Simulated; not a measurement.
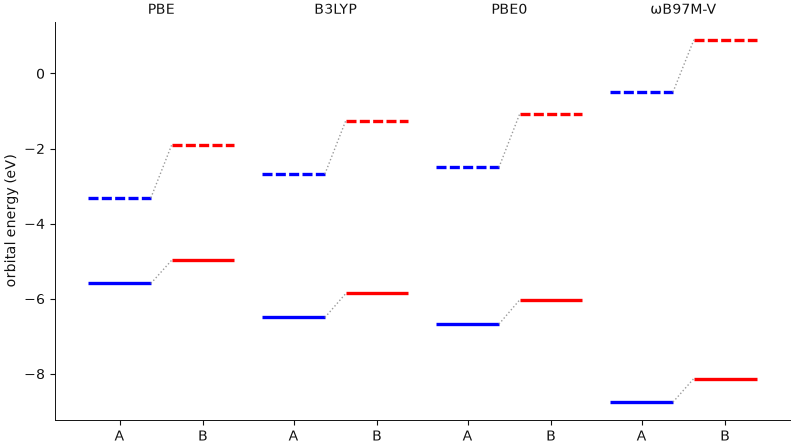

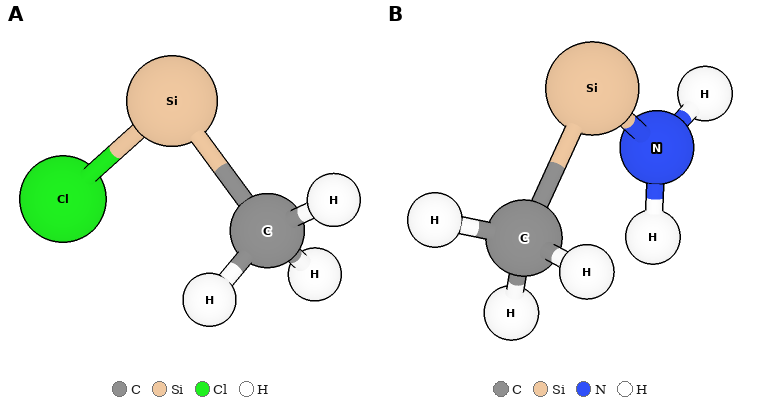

One change: A, CH₃ClSi (SMILES C[Si]Cl), becomes B, CH₅NSi (SMILES C[Si]N). Cl on Si is replaced by NH₂. HOMO (solid) and LUMO (dashed) computed in def2-TZVPP at PBE0-D4/def2-TZVP geometries, both minima by their frequencies, gas phase. Empty levels above zero depend strongly on the basis.

**What does the change do to HOMO and LUMO?**

PBE: the HOMO rises by 0.62 eV, the LUMO rises by 1.41 eV, and the separation goes from 2.28 to 3.07 eV. B3LYP: the HOMO rises by 0.64 eV, the LUMO rises by 1.42 eV, and the separation goes from 3.82 to 4.60 eV. PBE0: the HOMO rises by 0.65 eV, the LUMO rises by 1.43 eV, and the separation goes from 4.18 to 4.96 eV. ωB97M-V: the HOMO rises by 0.63 eV, the LUMO rises by 1.39 eV, and the separation goes from 8.26 to 9.02 eV.

**Do the functionals agree on the effect?**

They agree on the direction for both levels; the HOMO shift lies between 0.62 and 0.65 eV and the LUMO shift between 1.39 and 1.43 eV, while the separations themselves differ by up to 6.0 eV between functionals.
